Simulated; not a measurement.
# Current across vacuum gaps: Al(111) / 3.5 Å vacuum / Al(111) and others, part 2 of 2

Wanted: the decay constant and apparent barrier from a series of gaps about Al(111) / 3.5 Å vacuum / Al(111).

unnamed code; plane-wave DFT, LDA, PAW files; density and current solved under bias between two reservoirs (Landauer), atoms on ideal sites.

So far, voltage drop at 0.25 V (V): step 2 (the sweep at 3.5 Å) 0.131; step 3 (another cell, gap 4.5 A, plane to plane) 0.219.

## 4. The sweep at 5.5 Å, gap 5.5 A, plane to plane

The gap changes to 5.5 Å.

The cell differs from the one that the last finished run ended in (c 65.242 → 66.242 Å).

input.yaml

```yaml
crystal:
  lattice:
    - [2.862347037, 0.0, 0.0]
    - [-1.4311735185, 2.4788652485, 0.0]
    - [0.0, 0.0, 66.2419313834]
  atoms:
    - { symbol: Al, position: [0.0, 0.0, 0.1056732473] }
    - { symbol: Al, position: [0.3333333333, 0.6666666667, 0.1409544736] }
    - { symbol: Al, position: [0.6666666667, 0.3333333333, 0.1762356999] }
    - { symbol: Al, position: [0.0, 0.0, 0.2115169261] }
    - { symbol: Al, position: [0.3333333333, 0.6666666667, 0.2467981524] }
    - { symbol: Al, position: [0.6666666667, 0.3333333333, 0.2820793787] }
    - { symbol: Al, position: [0.0, 0.0, 0.3173606049] }
    - { symbol: Al, position: [0.3333333333, 0.6666666667, 0.3526418312] }
    - { symbol: Al, position: [0.6666666667, 0.3333333333, 0.3879230574] }
    - { symbol: Al, position: [0.0, 0.0, 0.4232042837] }
    - { symbol: Al, position: [0.3333333333, 0.6666666667, 0.45848551] }
    - { symbol: Al, position: [0.0, 0.0, 0.54151449] }
    - { symbol: Al, position: [0.3333333333, 0.6666666667, 0.5767957163] }
    - { symbol: Al, position: [0.6666666667, 0.3333333333, 0.6120769426] }
    - { symbol: Al, position: [0.0, 0.0, 0.6473581688] }
    - { symbol: Al, position: [0.3333333333, 0.6666666667, 0.6826393951] }
    - { symbol: Al, position: [0.6666666667, 0.3333333333, 0.7179206213] }
    - { symbol: Al, position: [0.0, 0.0, 0.7532018476] }
    - { symbol: Al, position: [0.3333333333, 0.6666666667, 0.7884830739] }
    - { symbol: Al, position: [0.6666666667, 0.3333333333, 0.8237643001] }
    - { symbol: Al, position: [0.0, 0.0, 0.8590455264] }
    - { symbol: Al, position: [0.3333333333, 0.6666666667, 0.8943267527] }
kpoints:
  mp_grid: { grid: [8, 8, 1] }
hamiltonian:
  xc: lda
scf:
  occupations: { method: fermi_dirac, width: 0.1 }
  max_iter: 80
output:
  current_voltage:
    leads: [[4, 5], [15, 16]]
    bias: [0.25, 0.5, 1.0]
    kmesh: [18, 18]
    de: 0.036
    electrode_ends: [10, 11]
  write_potential: true
  write_density: true
  volumetric_format: npy
```

Started as:

```console
dft run input.yaml --threads 8 --pin off --max-ram 14336MiB --backend cpu --events-out ev --progress --plain --runs-dir out
```

Numbers of over 12 decimals in the logs are rounded to 6 here.

Output:

```text
[...]
Crystal: 22 atoms, lattice volume = 470.011 Å³
Basis set: ecut = 420 eV, 9221 PW (Γ)
Bands: 55, of which v1, the nominal top of the filled ones, is band 33 counted from 1 (32 counted from 0)
Symmetry: 12 space group operations
[...]
k-points: 10 of 64
[...]
k-point 2: bands = [... 29 lower, 5.9761, 6.7322, 6.8147, 7.1640, 7.2256, 7.4947, 7.4952, 7.5924, ... 18 higher]
  k-point 9: bands = [... 29 lower, 3.8085, 3.9156, 3.9194, 3.9616, 3.9622, 4.1850, 4.1851, 4.3608, ... 18 higher]
--- Current–voltage curve ---
[...]
electrodes : end at 30.37 and 35.87 Å
  density    : 95 bands, filled at a thermal energy of 1.000e-1 eV; current at 300 K
[...]
At 0 V the conductance is 2.9752e-6 S, 4.1932e13 S/m².
[key lines of the parts left out:]
SCF converged after 7 iterations
Free energy (F): -11281.447413 eV
Fermi energy:    4.985676 eV
```

Run time: 78 s. Hardware: 8 threads of Intel Xeon Platinum 8488C (Sapphire Rapids), shared host; peak memory 2.5 GiB; 8 min of CPU time.

Numbers from this step:

```
free energy                               : -11281.4474 eV
energy at zero smearing                   : -11281.2943 eV
Fermi energy                              : 4.986 eV
conductance at 0 V                        : 4.19e13 S/m²
conductance at 0 V per cell               : 0.03840 G₀
current at 0.25 V                         : 6.94e-7 A
voltage drop at 0.25 V                    : 0.2440 V
current at 0.5 V                          : 1.41e-6 A
voltage drop at 0.5 V                     : 0.4884 V
current at 1 V                            : 2.86e-6 A
voltage drop at 1 V                       : 0.9785 V
I/V at the lowest positive bias, per cell : 0.03584 G₀
```

Cell area 7.095 Å². Table of current through one cell, I by bias:

```
bias (V)  current through one cell, I (μA)
   0.000                                 0
   0.250                             0.694
   0.500                              1.41
   1.000                              2.86
```

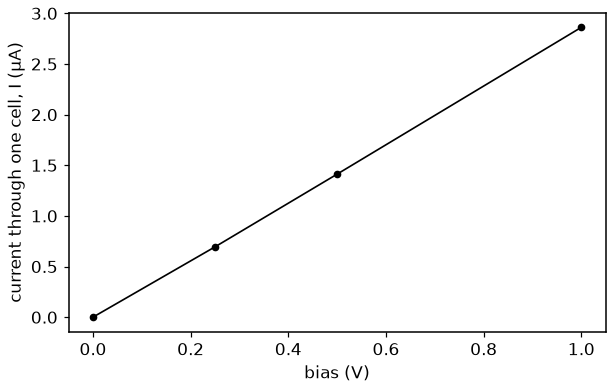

Current through one cell, I, plotted against bias.

I/V at 0.25 V is 0.03584 G0 per cell, against 0.1732 at 4.5 Å.

## 5. Gap of 6.5 Å, plane to plane

The electrodes are moved to 6.5 Å; the physical settings stay.

The cell differs from the one that the last finished run ended in (c 66.242 → 67.242 Å).

input.yaml

```yaml
crystal:
  lattice:
    - [2.862347037, 0.0, 0.0]
    - [-1.4311735185, 2.4788652485, 0.0]
    - [0.0, 0.0, 67.2419313834]
  atoms:
    - { symbol: Al, position: [0.0, 0.0, 0.1041017094] }
    - { symbol: Al, position: [0.3333333333, 0.6666666667, 0.1388582448] }
    - { symbol: Al, position: [0.6666666667, 0.3333333333, 0.1736147802] }
    - { symbol: Al, position: [0.0, 0.0, 0.2083713156] }
    - { symbol: Al, position: [0.3333333333, 0.6666666667, 0.243127851] }
    - { symbol: Al, position: [0.6666666667, 0.3333333333, 0.2778843864] }
    - { symbol: Al, position: [0.0, 0.0, 0.3126409219] }
    - { symbol: Al, position: [0.3333333333, 0.6666666667, 0.3473974573] }
    - { symbol: Al, position: [0.6666666667, 0.3333333333, 0.3821539927] }
    - { symbol: Al, position: [0.0, 0.0, 0.4169105281] }
    - { symbol: Al, position: [0.3333333333, 0.6666666667, 0.4516670635] }
    - { symbol: Al, position: [0.0, 0.0, 0.5483329365] }
    - { symbol: Al, position: [0.3333333333, 0.6666666667, 0.5830894719] }
    - { symbol: Al, position: [0.6666666667, 0.3333333333, 0.6178460073] }
    - { symbol: Al, position: [0.0, 0.0, 0.6526025427] }
    - { symbol: Al, position: [0.3333333333, 0.6666666667, 0.6873590781] }
    - { symbol: Al, position: [0.6666666667, 0.3333333333, 0.7221156136] }
    - { symbol: Al, position: [0.0, 0.0, 0.756872149] }
    - { symbol: Al, position: [0.3333333333, 0.6666666667, 0.7916286844] }
    - { symbol: Al, position: [0.6666666667, 0.3333333333, 0.8263852198] }
    - { symbol: Al, position: [0.0, 0.0, 0.8611417552] }
    - { symbol: Al, position: [0.3333333333, 0.6666666667, 0.8958982906] }
kpoints:
  mp_grid: { grid: [8, 8, 1] }
hamiltonian:
  xc: lda
scf:
  occupations: { method: fermi_dirac, width: 0.1 }
  max_iter: 80
output:
  current_voltage:
    leads: [[4, 5], [15, 16]]
    bias: [0.25, 0.5, 1.0]
    kmesh: [18, 18]
    de: 0.036
    electrode_ends: [10, 11]
  write_potential: true
  write_density: true
  volumetric_format: npy
```

Output:

```text
[...]
Crystal: 22 atoms, lattice volume = 477.107 Å³
Basis set: ecut = 420 eV, 9381 PW (Γ)
Bands: 55, of which v1, the nominal top of the filled ones, is band 33 counted from 1 (32 counted from 0)
Symmetry: 12 space group operations
[...]
k-points: 10 of 64
[...]
k-point 9: bands = [... 29 lower, 3.6735, 3.7817, 3.7824, 3.8268, 3.8269, 4.0500, 4.0501, 4.2253, ... 18 higher]
--- Current–voltage curve ---
[...]
electrodes : end at 30.37 and 36.87 Å
  density    : 95 bands, filled at a thermal energy of 1.000e-1 eV; current at 300 K
[...]
+0.25     1.1066e-7           1.1038e-7            1.1065e-7      1.3263e-12     +0.248           2.95e-3           14.7   7
[...]
At 0 V the conductance is 6.0363e-7 S, 8.5074e12 S/m².
[key lines of the parts left out:]
SCF converged after 6 iterations
Free energy (F): -11281.428239 eV
Fermi energy:    4.850536 eV
```

Wall time 77 s (8 threads); peak memory 2.5 GiB; 7.9 min of CPU time.

This step gave:

```yaml
free_energy: -11281.4282 eV
energy_at_zero_smearing: -11281.2746 eV
fermi_energy: 4.851 eV
conductance_at_0_v: 8.51e12 S/m²
conductance_at_0_v_per_cell: 0.007791 G₀
current_at_0p25_v: 1.11e-7 A
voltage_drop_at_0p25_v: 0.2481 V
current_at_0p5_v: 2.25e-7 A
voltage_drop_at_0p5_v: 0.4964 V
current_at_1_v: 4.63e-7 A
voltage_drop_at_1_v: 0.9932 V
i_v_at_the_lowest_positive_bias_per_cell: 0.005713 G₀
```

Cell area 7.095 Å². Current through one cell, I against bias:

```
bias (V)  current through one cell, I (nA)
   0.000                                 0
   0.250                               111
   0.500                               225
   1.000                               463
```

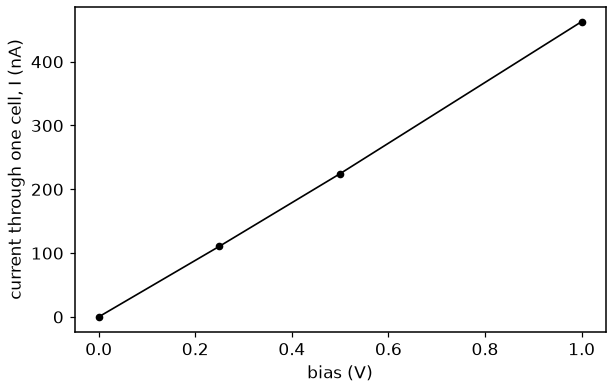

Current through one cell, I, plotted against bias.

I/V at 0.25 V is 0.005713 G0 per cell, against 0.03584 at 5.5 Å. The conductance at 0 V is 1.4 times that: the 0 V transmission averaged over ±0.125 eV is 0.0064; the step from there to 0.0057 is the change of the transmission under bias.

By hand for the two widest gaps: β = ln(0.0358/0.00571) / (6.5 − 5.5) Å = 1.84 Å⁻¹, and ħ²β²/8m = 0.9525 eV Å² × β² = 3.21 eV.

## 6. Cost and result by level

Times are for 8 threads of Intel Xeon Platinum 8488C (Sapphire Rapids), shared host. The series side by side:

```
no.  gap (A, plane to plane)  I/V at the lowest positive bias, per cell (G₀)  current at 0.25 V (A)  current at 0.5 V (A)  time  memory (GiB)
  1                      3.5                                          0.6147                1.19e-5               2.36e-5  77 s           2.4
  2                      4.5                                          0.1732                3.35e-6               6.81e-6  79 s           2.4
  3                      5.5                                         0.03584                6.94e-7               1.41e-6  78 s           2.5
  4                      6.5                                        0.005713                1.11e-7               2.25e-7  77 s           2.5
```

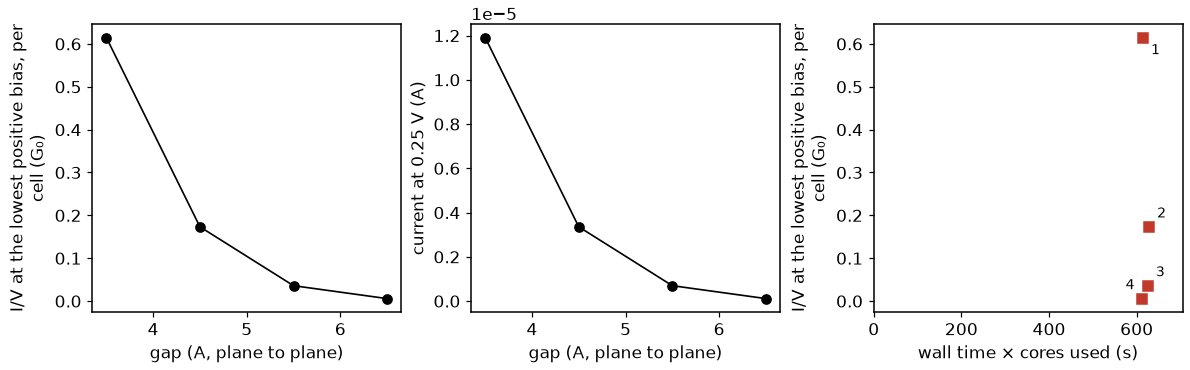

The series as plots; the last panel sets the first result against cost, with the runs numbered as in the table.

The runs together. The transmission per spin at 0 V, zone mean by energy, zero at the Fermi level:

```
energy (eV)    3.5    4.5     5.5      6.5
     -0.288  0.622  0.160  0.0292  0.00422
     -0.252  0.617  0.159  0.0295  0.00435
     -0.216  0.614  0.160  0.0301  0.00450
     -0.180  0.626  0.161  0.0309  0.00467
     -0.144  0.616  0.163  0.0317  0.00486
     -0.108  0.616  0.165  0.0325  0.00504
     -0.072  0.601  0.165  0.0332  0.00522
     -0.036  0.610  0.168  0.0341  0.00543
      0.000  0.620  0.178  0.0351  0.00564
      0.036  0.632  0.175  0.0453   0.0113
      0.072  0.637  0.187  0.0371  0.00609
      0.108  0.640  0.182  0.0561  0.00640
      0.144  0.646  0.184  0.0392  0.00656
      0.180  0.622  0.184  0.0399  0.00680
      0.216  0.629  0.188  0.0411  0.00707
      0.252  0.653  0.193  0.0423  0.00736
      0.288  0.656  0.198  0.0461  0.00770
```

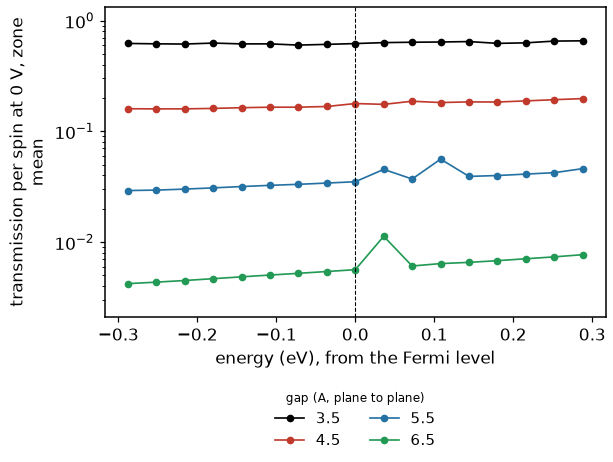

Transmission per spin at 0 V, zone mean, plotted against energy.

## 7. Summary of results

| Item | Value |
| --- | --- |
| I/V at 0.25 V, gap 3.5 Å | 0.6147 G0 per cell |
| I/V at 0.25 V, gap 4.5 Å | 0.1732 G0 per cell |
| I/V at 0.25 V, gap 5.5 Å | 0.03584 G0 per cell |
| I/V at 0.25 V, gap 6.5 Å | 0.005713 G0 per cell |
| decay constant β over all gaps | 1.56 Å⁻¹ |
| decay constant β between the two widest gaps | 1.84 Å⁻¹ |
| apparent barrier ħ²β²/8m from the widest gaps | 3.21 eV |

In words: Between the two widest gaps the current (at 0.25 V) falls by a factor of 6.3 per ångström (β = 1.8 Å⁻¹), an apparent barrier of 3.2 eV. The gaps are counted from plane to plane of nuclei. Over all gaps β is 1.6 Å⁻¹, lower, since the current saturates towards contact (0.61 G0 per cell at 3.5 Å). An apparent barrier under the work function is expected while the two surface potentials overlap. The conductance at 0 V is 1.4 times I/V at 6.5 Å. At 6.5 Å the 0 V transmission averaged over ±0.125 eV is 0.0064; the step from there to 0.0057 is the change of the transmission under bias. The decay is taken from the current. At 1 V the share of the bias that falls between the cuts in the two leads rises from 56 % at 3.5 Å to 99.3 % at 6.5 Å. On every other k-point the current at 4.5 Å differs by up to 2.8 % (at 0.5 V), a sign, though no proof, that the mesh serves.

[Logs are printed without paths, hosts, clocks, repeated set-up lines and the standing remarks that a program may print on its own settings, such as how far it seeks lower states.]

[Hosts, paths, dates, database ids (printed as entryN), source tags and the programs' standing remarks are cut or masked in the printed files.]
